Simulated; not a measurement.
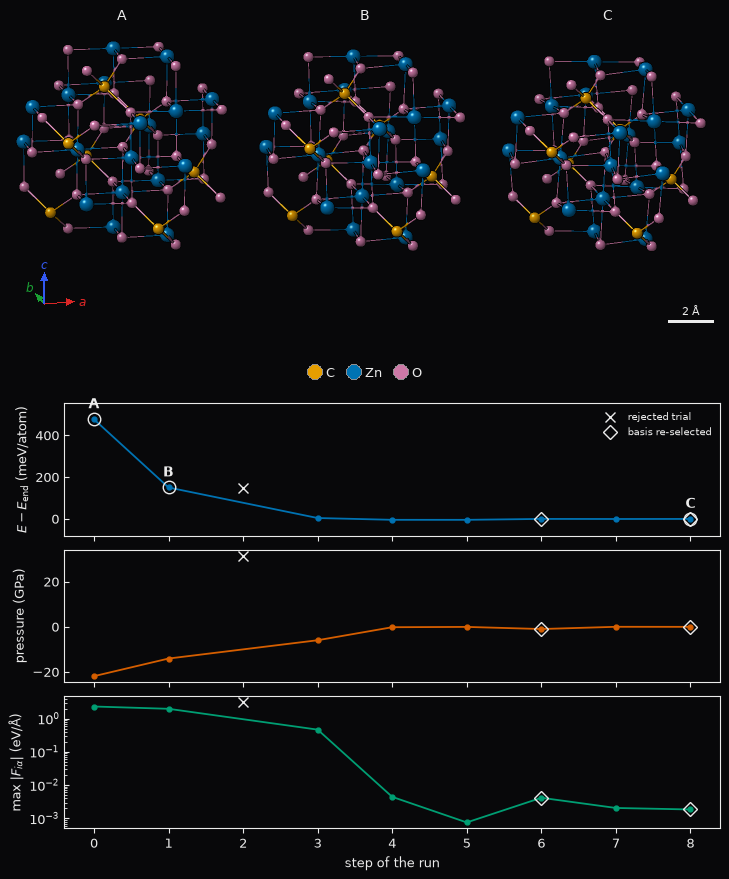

Frames of a relaxation of solid Zn2CO4 (a generated structure, set up in Fd-3m), marked on the history of the run. A ball-and-stick model of the atoms within 5.0 Å of the atom that moves most (axes of the conventional cell (4 times the calculation's cell)), seen slightly off an axis. Lengths and directions refer to the drawn axes.

The start is a swapped structure.

Computed with DFT, PAW plane waves, PBEsol.

Input file:
```yaml
crystal:
  lattice:
    - [0.0, 4.081518, 4.081518]
    - [4.081518, 0.0, 4.081518]
    - [4.081518, 4.081518, 0.0]
  atoms:
    - { symbol: C, position: [0.125, 0.125, 0.125] }
    - { symbol: C, position: [0.875, 0.875, 0.875] }
    - { symbol: Zn, position: [0.5, 0.5, 0.5] }
    - { symbol: Zn, position: [0.0, 0.5, 0.5] }
    - { symbol: Zn, position: [0.5, 0.5, 0.0] }
    - { symbol: Zn, position: [0.5, 0.0, 0.5] }
    - { symbol: O, position: [0.2466, 0.2466, 0.2466] }
    - { symbol: O, position: [0.2398, 0.7534, 0.7534] }
    - { symbol: O, position: [0.2466, 0.2466, 0.7602] }
    - { symbol: O, position: [0.7534, 0.2398, 0.7534] }
    - { symbol: O, position: [0.7602, 0.2466, 0.2466] }
    - { symbol: O, position: [0.7534, 0.7534, 0.7534] }
    - { symbol: O, position: [0.2466, 0.7602, 0.2466] }
    - { symbol: O, position: [0.7534, 0.7534, 0.2398] }
  symmetry: { tolerance: 0.0003 }
kpoints:
  mp_grid: { grid: [6, 6, 6], shift: [0, 0, 0] }
magnetization:
  spin_polarized: false
scf:
  occupations: { method: cold, width: 0.0104 }
  lower_state_search: "off"
hamiltonian:
  pseudopotentials: { kind: paw }
  xc: pbesol
basis:
  ecutwfc: 420
  fft_grid_basis: typed
relax:
  max_steps: 80
  cell: { p_target: 0.0 }
output:
  forces: true
  stress: true
  eigenvalues: true
  bader: true
  populations: true
  elf: true
  write_potential: true
  volumetric_format: npy
  dos:
    e_range: [-12, 8]
    de: 0.05
    projected: { site_lists: { C: [C], O: [O], Zn: [Zn] } }
checkpoint:
  read: saved_state
```

Launched with:
```bash
dft run input.yaml --threads 2 --pin off --max-ram 3584MiB --backend cpu --events-out ev --progress --plain --runs-dir out
```

Question: Describe the path.

Answer: The largest moves relative to the cell, 0.21 Å, are those of 8 atoms (O7, O8, O9, O10 and others). O12 goes along [1 1 1]. Zn and C stay in place. The drawn cell changes as follows: a = b = c 8.163 → 7.757 Å (−5.0 %); the volume changes by −14.2 %. Near-neighbour distances that change, for instance: C1–O11 1.719 → 1.427 Å, Zn3–O10 2.069 → 2.095 Å. Bond angles that change, for instance: Zn3–O8–Zn5 88.5° → 81.8°, O8–Zn3–O9 88.5° → 82.3°, O8–Zn3–O10 91.5° → 97.7°. The space group stays Fd-3m (No. 227). The energy falls by 477 meV per atom in 5 accepted moves (8 points after the start). The largest force component goes from 2.3 to 0.0019 eV/Å. Pressure: −21.83 GPa at the start and 0.02 GPa at the end. The line search rejected the trial step at point 2 of the run, counted from 0. At 2 points the geometry stayed and the basis and grid were re-selected for the new cell (energy shift of 4.3 meV per atom at most each time). Energy changes below include the shifts from bases selected anew. From step 0 to 1: O atoms move most (0.10 Å), volume −8.7 %, energy −326 meV per atom. From step 1 to 8: O atoms move most (0.11 Å), volume −6.0 %, energy −151 meV per atom.

Time and hardware: the run behind this (14 atoms in its input) took 1.8 min (wall time) on 2 threads of Arm Neoverse V2, with a peak memory of 0.52 GiB. The host was shared with other jobs. The program was a development build.
